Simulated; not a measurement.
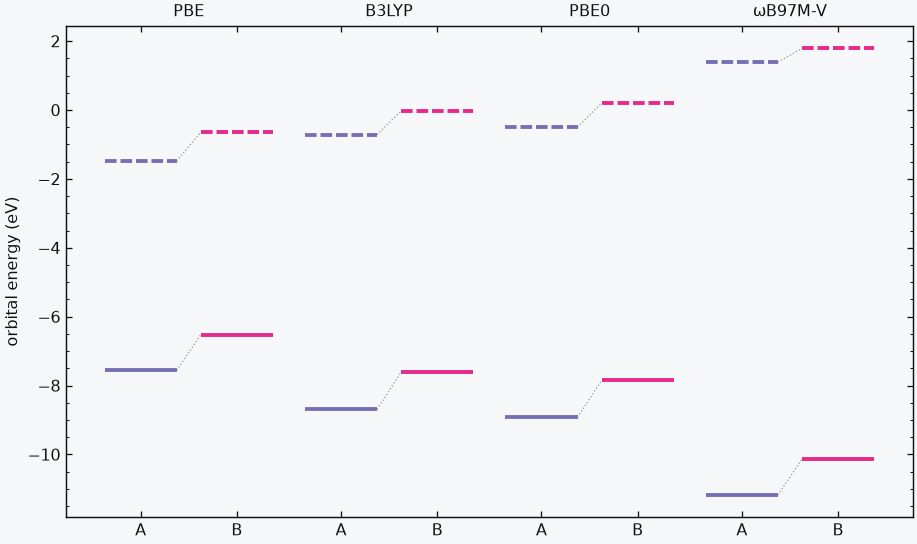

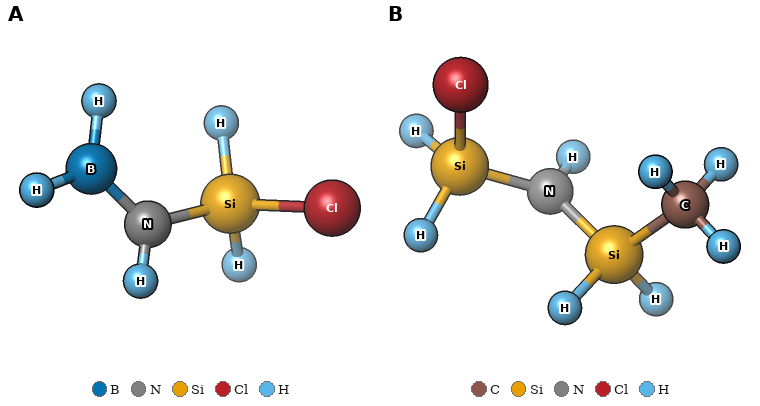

One change: A, BSiNH₅Cl (SMILES BN[SiH2]Cl), becomes B, CH₈ClNSi₂ (SMILES C[SiH2]N[SiH2]Cl). BH₂ on N is replaced by CH₅Si (bound through Si). HOMO (solid) and LUMO (dashed) computed in def2-TZVPP at PBE0-D4/def2-TZVP geometries, both minima by their frequencies, gas phase. Empty levels above zero depend strongly on the basis.

Q: What does the change do to HOMO and LUMO?

A: PBE: the HOMO rises by 1.04 eV, the LUMO rises by 0.83 eV, and the separation goes from 6.08 to 5.87 eV. B3LYP: the HOMO rises by 1.08 eV, the LUMO rises by 0.69 eV, and the separation goes from 7.98 to 7.59 eV. PBE0: the HOMO rises by 1.07 eV, the LUMO rises by 0.69 eV, and the separation goes from 8.43 to 8.05 eV. ωB97M-V: the HOMO rises by 1.05 eV, the LUMO rises by 0.40 eV, and the separation goes from 12.57 to 11.92 eV.

Q: Do the functionals agree on the effect?

A: They agree on the direction for both levels; the HOMO shift lies between 1.04 and 1.08 eV and the LUMO shift between 0.40 and 0.83 eV, while the separations themselves differ by up to 6.5 eV between functionals.

Note: one conformer of each flexible molecule.
